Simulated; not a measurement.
```sh
dft run in.yaml --threads 2 --pin off --events-out ev --progress --plain --max-ram 4352MiB
```

```yaml
crystal:
  periodic: [false, false, false]
  atoms:
    - {symbol: B, position_ang: [-0.256502, 0.140260, 0.493181]}
    - {symbol: C, position_ang: [0.520707, -0.320044, -0.641989]}
    - {symbol: Si, position_ang: [-1.026525, -0.996232, -1.135302]}
    - {symbol: Cl, position_ang: [1.744784, -3.151383, 1.188887]}
    - {symbol: H, position_ang: [1.204316, -2.117853, 0.635258]}
    - {symbol: H, position_ang: [-0.155832, 0.760537, 1.501924]}
    - {symbol: H, position_ang: [1.539940, -0.212907, -0.974305]}
    - {symbol: H, position_ang: [-1.482714, -0.266172, 0.385929]}
basis:
  gaussian: {orbitals: def2-TZVPP}
hamiltonian: {xc: pbe, dispersion: d4}
```

What structure does this define?

The species is CH4BClSi. Judged by distances it falls into 2 fragments: CH3BSi, HCl. The point group is C1.

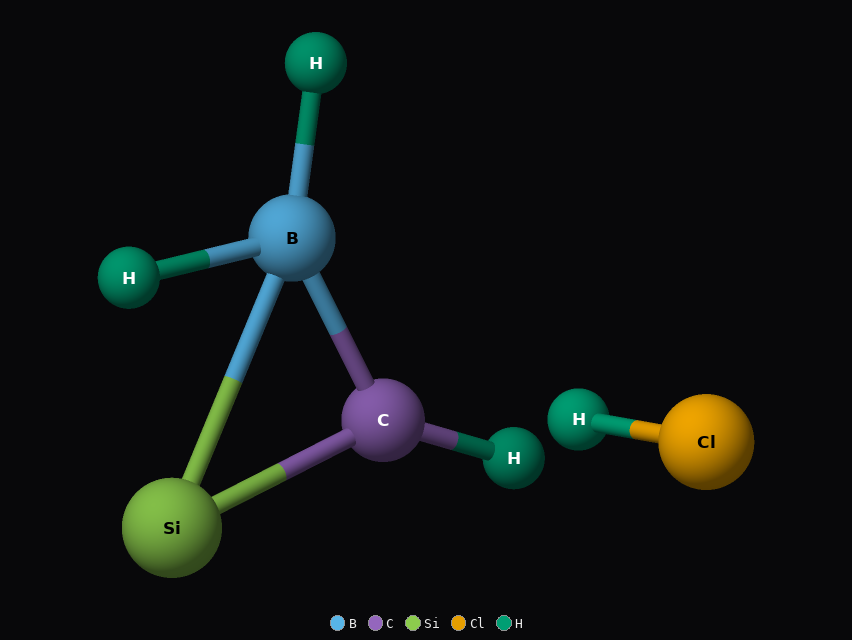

Cost: the PBE-D4/def2-TZVPP run behind this (8 atoms in its input) took 2.6 s on 2 threads of Arm Neoverse V1. The host was shared, and the program was a development build.
